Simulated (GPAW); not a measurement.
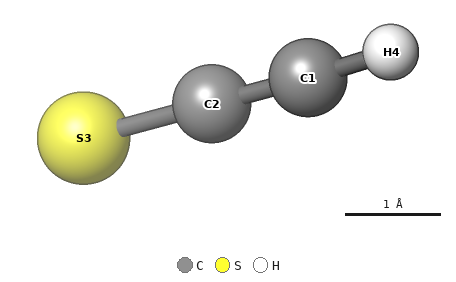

**Figure 1.** The input geometry (ball-and-stick view, seen at a tilt; atoms are numbered from 1 in the order of the input).

## Run report: C2HS, property calculation

C2HS, multiplicity 2, SMILES [CH]=C=S, computed with RPBE/real-space grid, UKS, scalar-relativistic datasets (GPAW 26.7.0).

The geometry comes from this level: GFN2-xTB.

**Input (run.py)**
```python
import numpy as np
from ase.io import read
from ase.units import Debye
from gpaw import GPAW

atoms = read('run.sdf')
atoms.center(vacuum=4.5)
atoms.set_initial_magnetic_moments([0.333333, 0.333333, 0.333333, 0.0])

calculator = GPAW(mode='fd',
                  maxiter=100,
                  xc='RPBE',
                  h=0.2,
                  symmetry='off',
                  occupations={'name': 'fermi-dirac', 'width': 0.02, 'fixmagmom': True},
                  txt='-')
atoms.calc = calculator

energy = atoms.get_potential_energy()
print(f'Energy = {energy:.5f} eV')
forces = atoms.get_forces()
print('Forces (eV/Ang)')
for symbol, f in zip(atoms.symbols, forces):
    print(f'{symbol:2} {f[0]:9.4f} {f[1]:9.4f} {f[2]:9.4f}')
dipole = atoms.get_dipole_moment() / Debye
print(f'Dipole = {np.linalg.norm(dipole):.3f} D')
```

**File run.sdf**
```

     RDKit          3D

  4  3  0  0  0  0  0  0  0  0999 V2000
   -0.3327    0.5861   -0.3366 C   0  0  0  0  0  2  0  0  0  0  0  0
    0.2030   -0.3701    0.1932 C   0  0  0  0  0  2  0  0  0  0  0  0
    0.9122   -1.6461    0.9115 S   0  0  0  0  0  1  0  0  0  0  0  0
   -0.7825    1.4302   -0.7681 H   0  0  0  0  0  0  0  0  0  0  0  0
  2  1  1  0
  3  2  1  0
  4  1  1  0
M  RAD  3   1   3   2   3   3   2
M  END
$$$$
```

Run on 1 thread of Intel Xeon @ 2.70GHz, 189 GiB of memory available, shared host.

Command:
```bash
OMP_NUM_THREADS=1 python run.py
```

**What the program printed**
```
__  _  _
 | _ |_)|_||  |
 |__||  | ||/\| - 26.7.0

units:  Angstrom and eV
cores:  1
OpenMP: False

Versions:
  Python: 3.12.14
  ASE:    3.29.0
  Numpy:  2.5.5
  Scipy:  1.18.1
  Libxc:  7.0.0

Input parameters:
  mode=FD(),
  h=0.2,
  maxiter=100,
  occupations=Occupations(name='fermi-dirac', width=0.02, fixmagmom=True),
  symmetry=Symmetry(point_group=False, time_reversal=False),
  xc=XC(name='RPBE')

Diagonalizing LCAO Hamiltonian
Converting LCAO to fd mode
        .-------------------------.
       /|                         |
      / |                         |
     /  |                         |
    /   |                         |
   /    |                         |
  /     |                         |
 *      |                         |
 |      |                         |
 |      |                         |
 |      |       HCCS              |
 |      |                         |
 |      |                         |
 |      .-------------------------.
 |     /                         /
 |    /                         /
 |   /                         /
 |  /                         /
 | /                         /
 |/                         /
 *-------------------------*

Atoms  # Å, Bohr magnetons
|   | symbol |        x |        y |        z |    initial magnetic moments |
|---|--------|----------|----------|----------|-----------------------------|
| 0 |      C | 4.949800 | 6.732200 | 4.931500 | ( 0.0000,  0.0000,  0.3333) |
| 1 |      C | 5.485500 | 5.776000 | 5.461300 | ( 0.0000,  0.0000,  0.3333) |
| 2 |      S | 6.194700 | 4.500000 | 6.179600 | ( 0.0000,  0.0000,  0.3333) |
| 3 |      H | 4.500000 | 7.576300 | 4.500000 | ( 0.0000,  0.0000,  0.0000) |

Unit cell  # Å
| periodic |         x |         y |         z |   lengths |    angles |
|----------|-----------|-----------|-----------|-----------|-----------|
|       no | 10.694700 |  0.000000 |  0.000000 | 10.694700 | 90.000000 |
|       no |  0.000000 | 12.076300 |  0.000000 | 12.076300 | 90.000000 |
|       no |  0.000000 |  0.000000 | 10.679600 | 10.679600 | 90.000000 |

Number of symmetries: 1
Symmetry operations  # r_c * U_cc + t_c -> r_c
|   | kind |            matrix            |
|---|------|------------------------------|
| 0 |  E   |  1, 0, 0,  0, 1, 0,  0, 0, 1 |

BZ-sampling:
  Number of BZ points: 1
  Number of IBZ points: 1

  Monkhorst-Pack size: [1, 1, 1]
  Monkhorst-Pack shift: [0, 0, 0]

K-points  # in reciprocal-cell coordinates
|   |                                coordinates |     weight |
|---|--------------------------------------------|------------|
| 0 | (  0.00000000,   0.00000000,   0.00000000) | 1.00000000 |

Uniform wave function grid shape: (np.int64(51), np.int64(59), np.int64(51))
Spin-components: 2 (collinear spins)
Bands:           13
Projectors:      18
Spin-degeneracy: 1
Datatype:        float64

  Storage: CPU
  Wave functions: 31_919_472 bytes (31_919_472 per core)

Parallelization:
  kpt:    1
  domain: 1
  band:   1

Density:
  Valence electrons: 15.0
  Components: 2
  Grid points: [52 60 52]
  Charge: 0.0  # |e|

Potential:
  Grid points: [52 60 52]

species:
  C:
    name:    Carbon
    Z:       6.0
    valence: 4
    core:    2
    charge:  0.0  # [|e|]
    file:    C.RPBE.gz
    compensation charges:
      type: gauss
      rc: 0.20  # [Å]
      lmax: 2
    cutoffs:
      filter: 1.14  # [Å]
      core: 1.14  # [Å]
    projectors
    | kind |    occ | energy [eV] | rcut [Å] |
    |------|--------|-------------|----------|
    |   2s |  2.000 |     -13.815 |    0.635 |
    |   2p |  2.000 |      -5.254 |    0.635 |
    |    s |        |      13.396 |    0.635 |
    |    p |        |      21.957 |    0.635 |
    |    d |        |       0.000 |    0.635 |

    Using partial waves for C as LCAO basis

  S:
    name:    Sulfur
    Z:       16.0
    valence: 6
    core:    10
    charge:  0.0  # [|e|]
    file:    S.RPBE.gz
    compensation charges:
      type: gauss
      rc: 0.24  # [Å]
      lmax: 2
    cutoffs:
      filter: 1.77  # [Å]
      core: 1.66  # [Å]
    projectors
    | kind |    occ | energy [eV] | rcut [Å] |
    |------|--------|-------------|----------|
    |   3s |  2.000 |     -17.247 |    0.974 |
    |   3p |  4.000 |      -6.991 |    0.979 |
    |    s |        |       9.964 |    0.974 |
    |    p |        |      20.220 |    0.979 |
    |    d |        |       0.000 |    0.900 |

    Using partial waves for S as LCAO basis

  H:
    name:    Hydrogen
    Z:       1.0
    valence: 1
    core:    0
    charge:  0.0  # [|e|]
    file:    H.RPBE.gz
    compensation charges:
      type: gauss
      rc: 0.15  # [Å]
      lmax: 2
    cutoffs:
      filter: 0.85  # [Å]
      core: 0.53  # [Å]
    projectors
    | kind |    occ | energy [eV] | rcut [Å] |
    |------|--------|-------------|----------|
    |   1s |  1.000 |      -6.572 |    0.476 |
    |    s |        |      20.639 |    0.476 |
    |    p |        |       0.000 |    0.476 |

    Using partial waves for H as LCAO basis

Reference energy: -12932.768318  # eV

eigensolver:
  PPCG
  Converge bands: occupied
  niter=2

density mixing:
  MSR1-Mixer
  Pratt-step length: 0.05
  Maximum mixing coefficient: 0.75
  Old densities: 10
  SVD Regularization: 0.005
  Good broyden scale: 1.0
  Trust region scale: 1.0
  Backstep threshold: 4.0
  History deletion threshold: 6.0
  Fourier metric: weight=20.0, sigma=0.015

occupation numbers:
  Fixed magnetic moment: 1.000
  Fermi-Dirac:
    width: 0.0200  # eV

FastPoissonSolver using
    Stencil: 6*3+1=19 point O(h^6) finite-difference Laplacian
    FFT axes: []
    FST axes: [np.int64(0), np.int64(2), np.int64(1)]

xc functional:
  name: RPBE with 2 nearest neighbor stencil
interpolation: tri-quintic # 5. degree polynomial

Initialization done in: 3.401 s

convergence criteria:
- Maximum [total energy] change in last 3 cyles: 0.0005 eV / valence electron
- Maximum integral of absolute [dens]ity change: 0.0001 electrons / valence electron
- Maximum integral of absolute [eigenst]ate change: 4e-08 eV^2 / valence electron
maximum number of iterations: 100

SCF iterations
|iter     |     time |      energy | eigst |  dens |  magmom |
|---------|----------|-------------|-------|-------|---------|
|iter:   1| 00:00:05 |  -24.204468 | +1.13 |       |  +0.9980|
|iter:   2| 00:00:08 |  -23.596391 | -0.07 | -0.63 |  +0.9981|
|iter:   3| 00:00:11 |  -21.636488 | +0.19 | -0.68 |  +0.9992|
|iter:   4| 00:00:15 |  -21.577975 | -0.06 | -1.12 |  +0.9996|
|iter:   5| 00:00:20 |  -21.549775 | -1.04 | -1.38 |  +0.9997|
|iter:   6| 00:00:23 |  -21.553390 | -1.68 | -1.66 |  +0.9999|
|iter:   7| 00:00:27 |  -21.554274c| -2.48 | -2.10 |  +1.0000|
|iter:   8| 00:00:30 |  -21.555032c| -2.86 | -2.33 |  +1.0000|
|iter:   9| 00:00:33 |  -21.555867c| -2.98 | -2.36 |  +1.0000|
|iter:  10| 00:00:37 |  -21.586394 | -1.64 | -2.05 |  +1.0000|
|iter:  11| 00:00:40 |  -21.559456 | -1.38 | -1.57 |  +1.0000|
|iter:  12| 00:00:43 |  -21.555955 | -1.93 | -1.64 |  +1.0000|
|iter:  13| 00:00:46 |  -21.555212c| -3.25 | -1.99 |  +1.0000|
|iter:  14| 00:00:50 |  -21.555152c| -3.90 | -2.35 |  +1.0000|
|iter:  15| 00:00:53 |  -21.555002c| -3.90 | -2.46 |  +1.0000|
|iter:  16| 00:00:56 |  -21.554988c| -4.21 | -3.07 |  +1.0000|
|iter:  17| 00:01:01 |  -21.554983c| -4.61 | -3.20 |  +1.0000|
|iter:  18| 00:01:05 |  -21.554983c| -5.78 | -3.38 |  +1.0000|
|iter:  19| 00:01:09 |  -21.554981c| -5.71 | -3.43 |  +1.0000|
|iter:  20| 00:01:12 |  -21.554983c| -5.85 | -3.64 |  +1.0000|
|iter:  21| 00:01:16 |  -21.554982c| -6.22 | -3.33 |  +1.0000|
|iter:  22| 00:01:21 |  -21.554983c| -6.45 | -3.46 |  +1.0000|
|iter:  23| 00:01:24 |  -21.554982c| -6.25 | -3.42 |  +1.0000|
|iter:  24| 00:01:27 |  -21.554981c| -6.29 | -3.69 |  +1.0000|
|iter:  25| 00:01:31 |  -21.554981c| -6.47 | -4.07c|  +1.0000|
|iter:  26| 00:01:33 |  -21.554981c| -7.68c| -4.52c|  +1.0000|

Converged in 26 steps
SCF loop duration: 89.453 s (3.441 s/step)
Energy contributions relative to reference atoms: (reference = -12932.768318)

Energy contributions:
  Kinetic:          25.694745
  Coulomb:         -27.503546
  Zero:              0.489163
  External:          0.000000
  Xc:              -20.221480
  Entropy:          -0.027726
  Spinorbit:         0.000000
  ----------------------------
  Free energy:     -21.568844
  Extrapolated:    -21.554981

dipole moment: (-0.121560, 0.225397, -0.116834)  # |e|*Ang

Total magnetic moment: (0.000000, 0.000000, 0.999999)

Local magnetic moments
|        x |        y |         z |
|----------|----------|-----------|
| 0.000000 | 0.000000 |  0.143112 |  # C    0
| 0.000000 | 0.000000 | -0.016828 |  # C    1
| 0.000000 | 0.000000 |  0.322696 |  # S    2
| 0.000000 | 0.000000 | -0.004500 |  # H    3

Fermi levels: -6.002, -5.613
Eigenvalues  # (at kpt = [0.000, 0.000, 0.000])
| band index |      eig [eV] | occ [0-1] |      eig [eV] | occ [0-1] |
|------------|---------------|-----------|---------------|-----------|
|          0 |       -20.599 |     1.000 |       -20.339 |     1.000 |
|          1 |       -18.380 |     1.000 |       -17.929 |     1.000 |
|          2 |       -13.871 |     1.000 |       -13.692 |     1.000 |
|          3 |       -11.075 |     1.000 |       -10.834 |     1.000 |
|          4 |        -9.066 |     1.000 |        -8.719 |     1.000 |
|          5 |        -9.065 |     1.000 |        -8.718 |     1.000 |
|          6 |        -6.306 |     1.000 |        -5.613 |     0.500 |
|          7 |        -6.306 |     1.000 |        -5.613 |     0.500 |
|          8 |        -0.710 |     0.000 |        -0.453 |     0.000 |
|          9 |        -0.706 |     0.000 |        -0.449 |     0.000 |
|         10 |        -0.306 |     0.000 |        -0.213 |     0.000 |
|         11 |         0.283 |     0.000 |         0.420 |     0.000 |
|         12 |         0.380 |     0.000 |         0.488 |     0.000 |

Gap: 0.693 eV
Transition (v -> c):
  (s=0, k=0, n=7, [0.00, 0.00, 0.00]) -> (s=1, k=0, n=6, [0.00, 0.00, 0.00])
No difference between direct/indirect transitions
vacuum-level: 0.000  # V
Energy = -21.55498 eV

Forces  # eV/Ang
|        x |        y |        z |
|----------|----------|----------|
| -0.62619 |  1.16163 | -0.62486 |  # C    0
|  1.03049 | -1.86692 |  1.03480 |  # C    1
|  0.00760 | -0.02857 |  0.01584 |  # S    2
| -0.40111 |  0.67719 | -0.39677 |  # H    3

Force computation time: 0.082  # s
Forces (eV/Ang)
C    -0.6262    1.1616   -0.6249
C     1.0305   -1.8669    1.0348
S     0.0076   -0.0286    0.0158
H    -0.4011    0.6772   -0.3968
Dipole = 1.352 D
```

**Summary**

```json
{"quantity": "outcome", "value": "converged"}
{"quantity": "energy relative to the program's reference atoms", "value": "−21.5550 eV"}
{"quantity": "largest force", "value": "2.370 eV/Å"}
{"quantity": "dipole moment", "value": "1.35 D"}
{"quantity": "wall time", "value": "94 s"}
{"quantity": "peak memory", "value": "0.59 GiB"}
```

**Remarks**

Further notes kept with the run: fractional occupations.
